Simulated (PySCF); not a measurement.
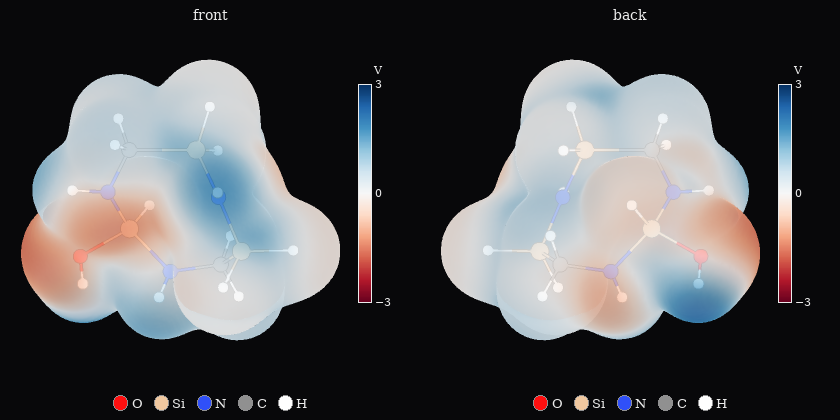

The picture shows: C2H13N3OSi3 (SMILES O[SiH]1NC[SiH2]N[SiH2]CN1). The molecular electrostatic potential painted on the density surface at 0.002 e/bohr³, seen from the front and from behind; the colour scale runs from red (negative) to blue (positive).

Geometry: GFN2-xTB.

Level of theory: PBE0/pcSseg-1, SCF density, gas phase, non-relativistic in PySCF 2.14.0.

```xyz
22

O     2.9451   -1.3880   -0.5989
Si    1.5244   -0.9579    0.0940
N     1.8106    0.7294    0.2338
C     1.1169    1.6988    1.0510
Si   -0.7416    1.3774    1.3143
N    -1.6225    1.2632   -0.1754
Si   -2.1522   -0.0979   -1.1037
C    -1.1315   -1.6242   -0.6024
N     0.2754   -1.5282   -0.9412
H     3.0059   -2.2661   -0.9601
H     1.3144   -1.6818    1.3533
H     2.7797    0.9823    0.1004
H     1.2383    2.6859    0.5857
H     1.5855    1.7785    2.0439
H    -0.9709    0.1563    2.0842
H    -1.2721    2.5478    2.0314
H    -1.8627    2.1534   -0.5817
H    -3.5803   -0.3575   -0.8642
H    -1.9282    0.2061   -2.5253
H    -1.5414   -2.5204   -1.0847
H    -1.1997   -1.7911    0.4720
H     0.3967   -1.3465   -1.9274
```

Where is the surface potential most negative and most positive?

Answer. The most negative region (about −1.5 V) lies over O1, the most positive (about +2.1 V) over H10. O1 is a likely acceptor of a hydrogen bond.

Timing: the PBE0/pcSseg-1 NMR shielding run behind this (22 atoms in its input) took 79 s on one thread of Arm Neoverse V1, with a peak memory of 1.1 GiB. The host was shared with other jobs, which can slow a run.
